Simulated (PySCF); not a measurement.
# Run report: C₆H₁₃O (charge +1), spin–spin coupling calculation

The run: spin–spin coupling calculation of C₆H₁₃O, charge +1. Method and program: B3LYP/6-31G* H:pcJ-1 indirect spin-spin coupling, non-relativistic, gas phase (PySCF 2.14.0).

The geometry comes from this level: GFN2-xTB, coordinate held.

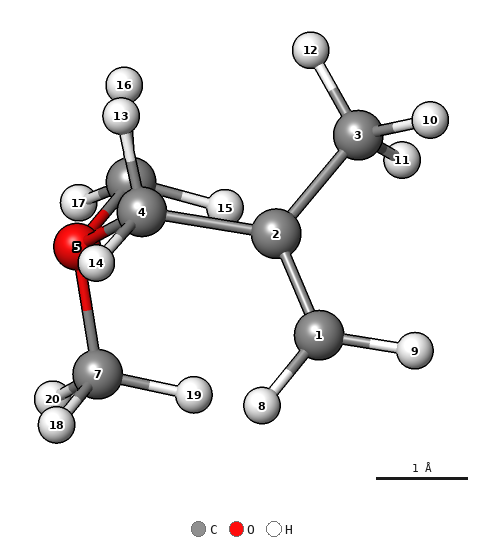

Figure 1. The structure (ball-and-stick view, seen at a tilt; atoms are numbered from 1 in the order of the input).

## Input
```
{"job": {"kind": "j", "xc": "B3LYP", "basis": {"default": "6-31G*", "H": "pcJ-1"}, "nuclei": ["H"], "every": 2, "pop": false}, "charge": 1, "multiplicity": 1}
C     -1.542842     0.187528    -1.432181
C     -1.145326    -0.039962    -0.185466
C     -1.556841    -1.275315     0.564286
C     -0.323987     0.990719     0.541656
O      1.161430     0.831722     0.495146
C      1.504092    -0.470459     1.033102
C      1.570893     0.835242    -0.894400
H     -1.288338     1.081473    -1.975518
H     -2.166627    -0.517588    -1.952882
H     -2.617788    -1.457986     0.412518
H     -1.035389    -2.160052     0.199441
H     -1.382237    -1.183682     1.632138
H     -0.570451     1.009890     1.606404
H     -0.503953     1.987670     0.131365
H      1.096638    -1.276816     0.427368
H      1.124873    -0.535596     2.052281
H      2.591702    -0.544845     1.065887
H      1.337549     1.812082    -1.317494
H      1.065490     0.053585    -1.461395
H      2.650104     0.689156    -0.931830
```

The first line tells a small driver script what to run in PySCF; the rest is the geometry in Å.

Launched with:
```bash
OMP_NUM_THREADS=1 python <driver script> task.json out
```

## Output
```
coarse grid: 15664 points
cycle   1  E = -311.3853268566  dE =  9.026e-01  |g| = 4.209e-01  |ddm| = 3.485e+00
cycle   2  E = -311.3704419291  dE =  1.488e-02  |g| = 4.701e-01  |ddm| = 8.957e-01
cycle   3  E = -311.4270787136  dE = -5.664e-02  |g| = 1.180e-01  |ddm| = 5.376e-01
cycle   4  E = -311.4301403200  dE = -3.062e-03  |g| = 4.634e-02  |ddm| = 1.287e-01
cycle   5  E = -311.4306683628  dE = -5.280e-04  |g| = 8.159e-03  |ddm| = 4.347e-02
cycle   6  E = -311.4306831870  dE = -1.482e-05  |g| = 2.590e-03  |ddm| = 8.735e-03
cycle   7  E = -311.4306847488  dE = -1.562e-06  |g| = 5.996e-04  |ddm| = 2.403e-03
final grid: 148296 points
cycle   8  E = -311.3765852255  dE = -8.286e-05  |g| = 9.164e-03  |ddm| = 3.788e-02
cycle   9  E = -311.3765773662  dE =  7.859e-06  |g| = 1.119e-02  |ddm| = 1.611e-02
cycle  10  E = -311.3766060986  dE = -2.873e-05  |g| = 1.978e-03  |ddm| = 8.970e-03
cycle  11  E = -311.3766068340  dE = -7.353e-07  |g| = 3.347e-04  |ddm| = 1.530e-03
cycle  12  E = -311.3766068558  dE = -2.188e-08  |g| = 8.876e-05  |ddm| = 3.462e-04
cycle  13  E = -311.3766068570  dE = -1.175e-09  |g| = 5.444e-05  |ddm| = 1.180e-04
cycle  14  E = -311.3766068578  dE = -7.655e-10  |g| = 7.319e-06  |ddm| = 4.877e-05
```

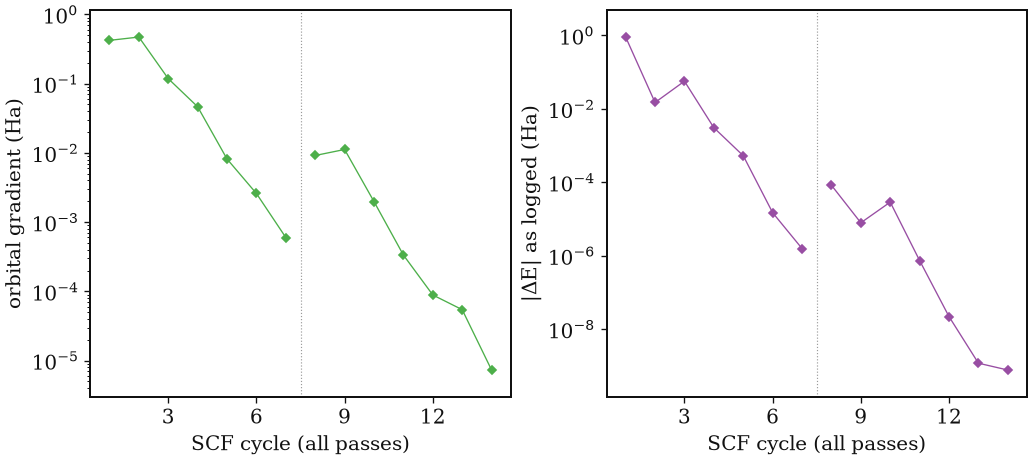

Figure 2. Convergence of the self-consistent field: orbital gradient and size of the energy change against the SCF cycle. The dotted line marks the change from a coarse to the final integration grid. The first 7 cycles use a coarse grid, the final grid takes over at cycle 8, and the field converges after 14 cycles in all.

```
converged SCF energy = -311.3766068578

Indirect spin-spin couplings (Hz)
  i      j    bonds     total        FC       PSO       DSO        SD
  7 H    8 H    2     -2.673    -1.945     2.586    -3.314         -
  7 H    9 H    4     -2.969    -2.345     0.966    -1.590         -
  7 H   10 H    4     -4.891    -4.276     1.002    -1.616         -
  7 H   11 H    4      2.159     2.791     1.203    -1.834         -
  7 H   12 H    4     -0.850    -0.355     0.987    -1.482         -
  7 H   14 H    6     -0.189     0.011     0.347    -0.546         -
  7 H   15 H    6     -0.363     0.013     0.816    -1.192         -
  7 H   16 H    6     -0.306     0.025     0.755    -1.087         -
  7 H   17 H    6      0.568     0.068    -1.128     1.628         -
  7 H   18 H    6      0.689     0.225    -1.056     1.519         -
  8 H    9 H    4     -2.153    -2.402    -0.705     0.954         -
  8 H   10 H    4     -3.851    -3.840    -0.112     0.100         -
  8 H   11 H    4     -0.210     0.350     1.139    -1.699         -
  8 H   12 H    4      0.924     1.524     1.146    -1.746         -
  8 H   13 H    4     -0.830    -0.262     0.976    -1.544         -
  8 H   15 H    6     -0.326     0.015     0.715    -1.056         -
  8 H   16 H    6     -0.350    -0.003     0.741    -1.088         -
  8 H   17 H    6     -0.249     0.041     0.549    -0.839         -
  8 H   18 H    6      0.204     0.222    -0.107     0.089         -
  8 H   19 H    6     -0.181     0.171     0.759    -1.111         -
  9 H   10 H    2    -22.439   -22.071     2.012    -2.380         -
  9 H   11 H    2    -15.523   -15.038     2.001    -2.485         -
  9 H   12 H    4     -0.708    -0.491     0.511    -0.729         -
  9 H   13 H    4      0.402     0.819     0.890    -1.307         -
  9 H   14 H    6      0.180     0.399     0.584    -0.802         -
  9 H   16 H    6      0.427     0.820     0.945    -1.338         -
  9 H   17 H    6     -0.314     0.012     0.758    -1.084         -
  9 H   18 H    6     -0.224    -0.014     0.476    -0.685         -
  9 H   19 H    6     -0.273     0.087     0.847    -1.207         -
 10 H   11 H    2    -15.274   -14.837     2.009    -2.446         -
 10 H   12 H    4     -0.731    -0.404     0.764    -1.091         -
 10 H   13 H    4     -1.384    -0.813     1.213    -1.785         -
 10 H   14 H    6      0.557    -0.260    -2.037     2.854         -
 10 H   17 H    6     -0.289     0.004     0.638    -0.931         -
 10 H   18 H    6      0.210    -0.008    -0.651     0.869         -
 11 H   12 H    4      0.352    -0.354    -1.528     2.234         -
 11 H   14 H    6      0.610     0.271    -0.737     1.076         -
 11 H   15 H    6      0.719     0.094    -1.439     2.064         -
 11 H   17 H    6     -0.339     0.001     0.803    -1.143         -
 11 H   18 H    6     -0.192     0.003     0.393    -0.588         -
 11 H   19 H    6     -0.294     0.018     0.734    -1.046         -
 12 H   13 H    2    -15.455   -15.110     1.454    -1.798         -
 12 H   15 H    4      0.449    -0.204    -1.372     2.025         -
 12 H   16 H    4     -0.358     0.136     1.109    -1.602         -
 12 H   17 H    4     -0.184     0.340     1.145    -1.669         -
 12 H   18 H    4     -0.883    -0.272     1.263    -1.874         -
 12 H   19 H    4      2.185     2.804     1.492    -2.111         -
 13 H   14 H    4     -0.954    -0.358     1.270    -1.865         -
 13 H   16 H    4      2.435     3.041     1.482    -2.088         -
 13 H   17 H    4      0.454    -0.180    -1.323     1.957         -
 13 H   19 H    4     -0.220     0.301     1.177    -1.699         -
 14 H   15 H    2    -12.162   -11.630     1.693    -2.225         -
 14 H   16 H    2    -12.530   -11.994     1.782    -2.317         -
 14 H   17 H    4     -0.455     0.128     1.225    -1.809         -
 14 H   18 H    4      0.370    -0.289    -1.551     2.210         -
 14 H   19 H    4      0.414     0.509     0.234    -0.329         -
 15 H   16 H    2    -16.337   -15.783     1.812    -2.365         -
 15 H   17 H    4      4.051     4.702     1.547    -2.198         -
 15 H   18 H    4     -0.590    -0.029     1.168    -1.729         -
 16 H   17 H    4     -0.271     0.302     1.211    -1.784         -
 16 H   19 H    4      0.336    -0.165    -1.128     1.629         -
 17 H   18 H    2    -12.566   -12.049     1.707    -2.224         -
 17 H   19 H    2    -16.026   -15.451     1.827    -2.402         -
 18 H   19 H    2    -12.391   -11.847     1.791    -2.335         -
```

## Key numbers

| quantity | value |
| --- | --- |
| outcome | converged |
| total energy | −311.376607 hartree |
| HOMO | −11.71 eV |
| LUMO | −5.25 eV |
| hardware | 1 CPU thread, shared host |
| wall time | 41 s |
| peak memory | 1.1 GiB |

Hardware: one thread of Intel Xeon Platinum 8488C. The machine was shared with other jobs.
